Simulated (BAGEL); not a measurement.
# One shape, several levels: C3H12AlN (SMILES C[N+](C)(C)[AlH3-])

We compute a comparison of 3 runs (B3LYP/6-31G*, PBE0/6-31G*, RI-MP2/6-31G*) of C3H12AlN. 

The calculation is run with BAGEL 1.2.2.

2 further runs of the same task are left out: 2 set aside as unsound or not needed.

## 1. The molecule

C3H12AlN has 17 atoms, charge 0, and is taken as a singlet. SMILES: `C[N+](C)(C)[AlH3-]`. The shape is that of a PBE0-D4/def2-TZVP optimisation.

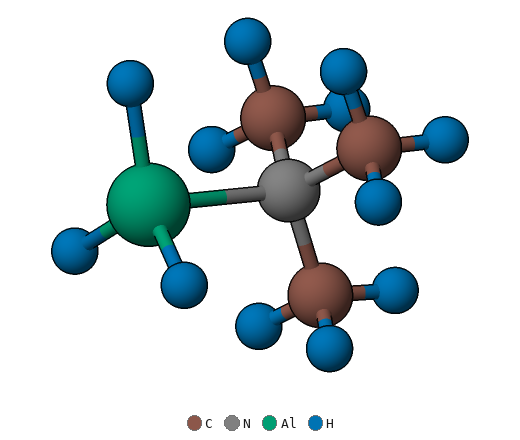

The structure, seen from a chosen angle (carbon brown, nitrogen grey, aluminium teal, hydrogen blue).

## 2. A single-point energy at B3LYP/6-31G(d) (density fitting with cc-pvqz-jkfit, spherical functions) (run 1)

calc.json reads:

```json
{ "bagel" : [

{
  "title" : "molecule",
  "basis" : "6-31gs.json",
  "df_basis" : "cc-pvqz-jkfit",
  "angstrom" : true,
  "geometry" : [
    { "atom" : "C", "xyz" : [   -0.410030,    0.333490,   -1.422360 ] },
    { "atom" : "N", "xyz" : [    0.091540,   -0.040900,   -0.095470 ] },
    { "atom" : "C", "xyz" : [    1.374430,    0.621560,    0.164800 ] },
    { "atom" : "C", "xyz" : [    0.248370,   -1.496930,   -0.007280 ] },
    { "atom" : "Al", "xyz" : [   -1.266110,    0.565730,    1.320390 ] },
    { "atom" : "H", "xyz" : [   -0.544290,    1.414480,   -1.463590 ] },
    { "atom" : "H", "xyz" : [    0.293440,    0.022320,   -2.203250 ] },
    { "atom" : "H", "xyz" : [   -1.374660,   -0.145770,   -1.589950 ] },
    { "atom" : "H", "xyz" : [    1.721230,    0.353090,    1.162760 ] },
    { "atom" : "H", "xyz" : [    1.236220,    1.701960,    0.121050 ] },
    { "atom" : "H", "xyz" : [    2.123090,    0.318450,   -0.576240 ] },
    { "atom" : "H", "xyz" : [    0.596680,   -1.760740,    0.991400 ] },
    { "atom" : "H", "xyz" : [    0.969260,   -1.853650,   -0.751970 ] },
    { "atom" : "H", "xyz" : [   -0.717070,   -1.973220,   -0.178530 ] },
    { "atom" : "H", "xyz" : [   -1.270920,    2.146180,    1.036030 ] },
    { "atom" : "H", "xyz" : [   -2.552060,   -0.268800,    0.842230 ] },
    { "atom" : "H", "xyz" : [   -0.519120,    0.062750,    2.649950 ] }
  ]
},
{ "title" : "ks", "xc_func" : "b3lyp" },
{ "title" : "print", "file" : "orbitals.molden", "orbitals" : true }

]}
```

The basis set 6-31G* is read from a file made from the Basis Set Exchange's data (not shown).

Command:

```bash
$ BAGEL_NUM_THREADS=1 BAGEL calc.json > calc.out
```

The log of the run:

```text
* using 1 threads per process

  ===============================================================
  ===============================================================

  *** Geometry ***

  { "atom" : "C", "xyz" : [     -0.774844,      0.630205,     -2.687871 ] },
  { "atom" : "N", "xyz" : [      0.172986,     -0.077290,     -0.180412 ] },
  { "atom" : "C", "xyz" : [      2.597296,      1.174578,      0.311427 ] },
  { "atom" : "C", "xyz" : [      0.469351,     -2.828788,     -0.013757 ] },
  { "atom" : "Al", "xyz" : [     -2.392601,      1.069075,      2.495175 ] },
  { "atom" : "H", "xyz" : [     -1.028559,      2.672980,     -2.765784 ] },
  { "atom" : "H", "xyz" : [      0.554521,      0.042179,     -4.163539 ] },
  { "atom" : "H", "xyz" : [     -2.597731,     -0.275465,     -3.004570 ] },
  { "atom" : "H", "xyz" : [      3.252653,      0.667243,      2.197298 ] },
  { "atom" : "H", "xyz" : [      2.336117,      3.216238,      0.228751 ] },
  { "atom" : "H", "xyz" : [      4.012059,      0.601783,     -1.088936 ] },
  { "atom" : "H", "xyz" : [      1.127562,     -3.327316,      1.873474 ] },
  { "atom" : "H", "xyz" : [      1.831636,     -3.502891,     -1.421017 ] },
  { "atom" : "H", "xyz" : [     -1.355066,     -3.728845,     -0.337373 ] },
  { "atom" : "H", "xyz" : [     -2.401691,      4.055692,      1.957813 ] },
  { "atom" : "H", "xyz" : [     -4.822694,     -0.507958,      1.591584 ] },
  { "atom" : "H", "xyz" : [     -0.980995,      0.118580,      5.007680 ] },

  Number of auxiliary basis functions:     1184

  Since a DF basis is specified, we compute 2- and 3-index integrals:
    o Being stored without compression. Storage requirement is 0.091 GB

  Number of basis functions:       98
  Number of electrons      :       50

    * METHOD: MOLECULE                             1.12

  *** Kohn-Sham DFT ***

    * Removing 36170 points whose weight is below 1.00e-10
    * Grid points: 217232

  === Nuclear Repulsion ===
   253.5002348810

       - DIIS with orbital gradients will be used.

  === KS iteration (b3lyp / 6-31gs.json) ===
      0       -345.12272127          0.22218797           0.71
      1       -370.02915915          0.10423372           0.72
      2       -306.14200333          0.20677739           0.71
      3       -397.75211669          0.12823326           0.71
      4       -401.08114486          0.11719091           0.71
      5       -401.27088222          0.11598135           0.71
      6       -401.83105495          0.11482558           0.71
      7       -367.87804118          0.18066502           0.71
      8       -417.67520579          0.04210308           0.71
      9       -418.41974827          0.02057447           0.71
     10       -418.60836310          0.01366629           0.70
     11       -418.71716833          0.00286823           0.71
     12       -418.72215230          0.00026345           0.71
     13       -418.72219135          0.00009859           0.70
     14       -418.72219806          0.00001180           0.69
     15       -418.72219810          0.00000904           0.71
     16       -418.72219816          0.00000054           0.72
     17       -418.72219816          0.00000016           0.72
     18       -418.72219816          0.00000004           0.73
     19       -418.72219816          0.00000001           0.73
    * SCF iteration converged.

    * Permanent dipole moment:
           (   -1.402377,     0.626547,     1.462543) a.u.

    * METHOD: KS                                  15.47

    * METHOD: PRINT                                0.01

  ===============================================================
```

Wall time 17 s (1 thread of AMD EPYC 9R45 (Zen 5), shared host); peak memory 0.98 GiB.

## 3. A single-point energy at PBE0/6-31G(d) (density fitting with cc-pvqz-jkfit, spherical functions) (run 2)

input.json reads:

```json
{ "bagel": [

{
  "title": "molecule",
  "basis": "6-31gs.json",
  "df_basis": "cc-pvqz-jkfit",
  "angstrom": true,
  "geometry": [
    { "atom": "C", "xyz": [      -0.410030,       0.333490,      -1.422360 ] },
    { "atom": "N", "xyz": [       0.091540,      -0.040900,      -0.095470 ] },
    { "atom": "C", "xyz": [       1.374430,       0.621560,       0.164800 ] },
    { "atom": "C", "xyz": [       0.248370,      -1.496930,      -0.007280 ] },
    { "atom": "Al", "xyz": [      -1.266110,       0.565730,       1.320390 ] },
    { "atom": "H", "xyz": [      -0.544290,       1.414480,      -1.463590 ] },
    { "atom": "H", "xyz": [       0.293440,       0.022320,      -2.203250 ] },
    { "atom": "H", "xyz": [      -1.374660,      -0.145770,      -1.589950 ] },
    { "atom": "H", "xyz": [       1.721230,       0.353090,       1.162760 ] },
    { "atom": "H", "xyz": [       1.236220,       1.701960,       0.121050 ] },
    { "atom": "H", "xyz": [       2.123090,       0.318450,      -0.576240 ] },
    { "atom": "H", "xyz": [       0.596680,      -1.760740,       0.991400 ] },
    { "atom": "H", "xyz": [       0.969260,      -1.853650,      -0.751970 ] },
    { "atom": "H", "xyz": [      -0.717070,      -1.973220,      -0.178530 ] },
    { "atom": "H", "xyz": [      -1.270920,       2.146180,       1.036030 ] },
    { "atom": "H", "xyz": [      -2.552060,      -0.268800,       0.842230 ] },
    { "atom": "H", "xyz": [      -0.519120,       0.062750,       2.649950 ] }
  ]
},

{
  "title": "ks",
  "xc_func": "pbe0"
},

{
  "title": "print",
  "file": "orbitals.molden",
  "orbitals": true
}

]}
```

The basis set 6-31G* is read from a file made from the Basis Set Exchange's data (not shown).

Command:

```bash
$ BAGEL_NUM_THREADS=1 BAGEL input.json > input.out
```

The log of the run:

```text
* using 1 threads per process

  ===============================================================
  ===============================================================

  *** Geometry ***

  { "atom" : "C", "xyz" : [     -0.774844,      0.630205,     -2.687871 ] },
  { "atom" : "N", "xyz" : [      0.172986,     -0.077290,     -0.180412 ] },
  { "atom" : "C", "xyz" : [      2.597296,      1.174578,      0.311427 ] },
  { "atom" : "C", "xyz" : [      0.469351,     -2.828788,     -0.013757 ] },
  { "atom" : "Al", "xyz" : [     -2.392601,      1.069075,      2.495175 ] },
  { "atom" : "H", "xyz" : [     -1.028559,      2.672980,     -2.765784 ] },
  { "atom" : "H", "xyz" : [      0.554521,      0.042179,     -4.163539 ] },
  { "atom" : "H", "xyz" : [     -2.597731,     -0.275465,     -3.004570 ] },
  { "atom" : "H", "xyz" : [      3.252653,      0.667243,      2.197298 ] },
  { "atom" : "H", "xyz" : [      2.336117,      3.216238,      0.228751 ] },
  { "atom" : "H", "xyz" : [      4.012059,      0.601783,     -1.088936 ] },
  { "atom" : "H", "xyz" : [      1.127562,     -3.327316,      1.873474 ] },
  { "atom" : "H", "xyz" : [      1.831636,     -3.502891,     -1.421017 ] },
  { "atom" : "H", "xyz" : [     -1.355066,     -3.728845,     -0.337373 ] },
  { "atom" : "H", "xyz" : [     -2.401691,      4.055692,      1.957813 ] },
  { "atom" : "H", "xyz" : [     -4.822694,     -0.507958,      1.591584 ] },
  { "atom" : "H", "xyz" : [     -0.980995,      0.118580,      5.007680 ] },

  Number of auxiliary basis functions:     1184

  Since a DF basis is specified, we compute 2- and 3-index integrals:
    o Being stored without compression. Storage requirement is 0.091 GB

  Number of basis functions:       98
  Number of electrons      :       50

    * METHOD: MOLECULE                             1.14

  *** Kohn-Sham DFT ***

    * Removing 36170 points whose weight is below 1.00e-10
    * Grid points: 217232

  === Nuclear Repulsion ===
   253.5002348810

       - DIIS with orbital gradients will be used.

  === KS iteration (pbe0 / 6-31gs.json) ===
      0       -344.81517848          0.22171363           0.69
      1       -369.05504247          0.10441112           0.67
      2       -307.28185507          0.20423178           0.68
      3       -398.14461145          0.12454355           0.69
      4       -401.53243223          0.11296419           0.71
      5       -401.84279015          0.11128312           0.72
      6       -402.49303164          0.10950330           0.71
      7       -370.41350687          0.17582273           0.70
      8       -417.39991178          0.04012807           0.70
      9       -418.13295477          0.01739067           0.71
     10       -418.25667810          0.01297306           0.69
     11       -418.35568785          0.00236392           0.71
     12       -418.35918721          0.00022358           0.70
     13       -418.35921750          0.00007670           0.72
     14       -418.35922158          0.00000778           0.71
     15       -418.35922161          0.00000411           0.70
     16       -418.35922163          0.00000092           0.70
     17       -418.35922163          0.00000012           0.71
     18       -418.35922163          0.00000008           0.72
     19       -418.35922163          0.00000001           0.72
     20       -418.35922163          0.00000000           0.71
    * SCF iteration converged.

    * Permanent dipole moment:
           (   -1.404157,     0.627340,     1.464379) a.u.

    * METHOD: KS                                  16.07

    * METHOD: PRINT                                0.01

  ===============================================================
```

Run time: 17 s. Hardware: 1 thread of AMD EPYC 9R45 (Zen 5), shared host; peak memory 0.98 GiB.

## 4. A single-point energy at RI-MP2/6-31G(d) (density fitting with cc-pvqz-jkfit, spherical functions) (run 3)

input.json: that of step 3 with these lines changed.

```diff
@@ -29,4 +29,4 @@
 {
-  "title": "ks",
-  "xc_func": "pbe0"
+  "title": "hf",
+  "charge": 0
 },
@@ -34,5 +34,5 @@
 {
-  "title": "print",
-  "file": "orbitals.molden",
-  "orbitals": true
+  "title": "mp2",
+  "charge": 0,
+  "ncore": 9
 }
```

The basis set 6-31G* is read from a file made from the Basis Set Exchange's data (not shown).

Command:

```bash
$ BAGEL_NUM_THREADS=1 BAGEL input.json > input.out
```

The log of the run:

```text
* using 1 threads per process

  ===============================================================
  ===============================================================

  *** Geometry ***

  { "atom" : "C", "xyz" : [     -0.774844,      0.630205,     -2.687871 ] },
  { "atom" : "N", "xyz" : [      0.172986,     -0.077290,     -0.180412 ] },
  { "atom" : "C", "xyz" : [      2.597296,      1.174578,      0.311427 ] },
  { "atom" : "C", "xyz" : [      0.469351,     -2.828788,     -0.013757 ] },
  { "atom" : "Al", "xyz" : [     -2.392601,      1.069075,      2.495175 ] },
  { "atom" : "H", "xyz" : [     -1.028559,      2.672980,     -2.765784 ] },
  { "atom" : "H", "xyz" : [      0.554521,      0.042179,     -4.163539 ] },
  { "atom" : "H", "xyz" : [     -2.597731,     -0.275465,     -3.004570 ] },
  { "atom" : "H", "xyz" : [      3.252653,      0.667243,      2.197298 ] },
  { "atom" : "H", "xyz" : [      2.336117,      3.216238,      0.228751 ] },
  { "atom" : "H", "xyz" : [      4.012059,      0.601783,     -1.088936 ] },
  { "atom" : "H", "xyz" : [      1.127562,     -3.327316,      1.873474 ] },
  { "atom" : "H", "xyz" : [      1.831636,     -3.502891,     -1.421017 ] },
  { "atom" : "H", "xyz" : [     -1.355066,     -3.728845,     -0.337373 ] },
  { "atom" : "H", "xyz" : [     -2.401691,      4.055692,      1.957813 ] },
  { "atom" : "H", "xyz" : [     -4.822694,     -0.507958,      1.591584 ] },
  { "atom" : "H", "xyz" : [     -0.980995,      0.118580,      5.007680 ] },

  Number of auxiliary basis functions:     1184

  Since a DF basis is specified, we compute 2- and 3-index integrals:
    o Being stored without compression. Storage requirement is 0.091 GB

  Number of basis functions:       98
  Number of electrons      :       50

    * METHOD: MOLECULE                             1.15

  *** RHF ***

  === Nuclear Repulsion ===
   253.5002348810

      * DIIS with orbital gradients will be used.

  === RHF iteration (6-31gs.json) ===
      0       -416.78738664          0.01350765           0.21
      1       -416.90604126          0.00569836           0.20
      2       -416.92567462          0.00211154           0.20
      3       -416.92861251          0.00022103           0.20
      4       -416.92865780          0.00005291           0.20
      5       -416.92866090          0.00001333           0.20
      6       -416.92866108          0.00000419           0.20
      7       -416.92866111          0.00000111           0.20
      8       -416.92866111          0.00000017           0.20
      9       -416.92866111          0.00000007           0.19
     10       -416.92866111          0.00000002           0.20
     11       -416.92866111          0.00000000           0.19
    * SCF iteration converged.

    * Permanent dipole moment:
           (   -1.434960,     0.641146,     1.496487) a.u.

    * METHOD: HF                                   2.78

  *** RHF ***

  === Nuclear Repulsion ===
   253.5002348810

      * DIIS with orbital gradients will be used.

  === RHF iteration (6-31gs.json) ===
      0       -416.92866111          0.00000000           0.19
    * SCF iteration converged.

    * Permanent dipole moment:
           (   -1.434960,     0.641146,     1.496487) a.u.

  === DF-MP2 calculation ===

    * freezing 9 orbitals
    * 3-index integral transformation done
    * assembly done

      MP2 correlation energy:   -0.6190216778      0.13

      MP2 total energy:       -417.5476827887

    * METHOD: MP2                                  0.55

  ===============================================================
```

Wall time 4.8 s (1 thread of AMD EPYC 9R45 (Zen 5), shared host); peak memory 0.32 GiB.

## 5. The series

```csv
run,level,frozen core orbitals,energy (Eh),dipole moment (D),HOMO energy (eV),LUMO energy (eV),wall time
1,"B3LYP/6-31G* (density fitting with cc-pvqz-jkfit, spherical functions)",–,-418.722198,5.39,-7.04,0.69,17 s
2,"PBE0/6-31G* (density fitting with cc-pvqz-jkfit, spherical functions)",–,-418.359222,5.40,-7.26,0.84,17 s
3,"RI-MP2/6-31G* (density fitting with cc-pvqz-jkfit, spherical functions)",9,-417.547683,–,–,–,4.8 s
```

## 6. Outcome

```
                                          quantity          value
                               run 3: total energy  -417.54768 Eh
run 3: correlation energy (9 core orbitals frozen)     -619.0 mEh
```

**Reading.** Totals of different functionals can't be ranked against each other. All runs together took 39 s, the longest 17 s.
